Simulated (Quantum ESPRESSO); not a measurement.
# Energy and gap at +3 % biaxial strain: 1T-HgF2, 1 layer

How the rows were computed: Quantum ESPRESSO 7.5 driven by ASE, PBE, GBRV ultrasoft, ESM (bc1); atomic heights clamped; cell area 11.786 Å² at zero strain.

| strain (%) | energy (meV a cell) | gap on the mesh (eV) |
| --- | --- | --- |
| −3 | 83.39 | 1.773 |
| −1.5 | 22.54 | 1.773 |
| 0 | 0.00 | 1.767 |
| +1.5 | 10.61 | 1.755 |

To predict: What are energy and gap at +3 %, and how stiff is the sheet?

**Worked estimate.** About zero, E'' = (22.54 + 10.61 − 2 × 0.00)/1.5² = 14.73 meV per %² and E' = (10.61 − 22.54)/3 = −3.98 meV per %. With E = A K ε², where K = (C11 + C22)/2 + C12 (C11 + C12 for a hexagonal sheet), K = 14.73 × 10/(2 × 11.786) × 16.02 = 100 N/m. The parabola gives E(+3 %) = 0.00 + 3 × (−3.98) + 4.5 × 14.73 = 54.4 meV. Continuing the last slope, the gap is 2 × 1.755 − 1.767 = 1.743 eV.

What the calculation gave: E = 49.9 meV and the gap 1.739 eV. The parabola misses by +4.5 meV, too high, since bonds soften under tension. The gap's line misses by +0.004 eV.

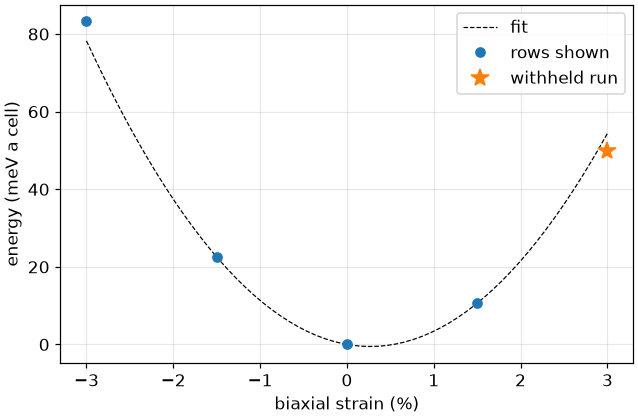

The rows shown, the fit and the withheld run.

Caveats: Clamped heights stiffen sheets with several planes. Semilocal gap, no spin-orbit coupling.

The run (Quantum ESPRESSO, whole script of 5 runs, PBE, HgF2, k-mesh 18×18×1, cutoff 40 Ry) took 7.5 min on 2 MPI ranks of Arm Neoverse V1, shared host.
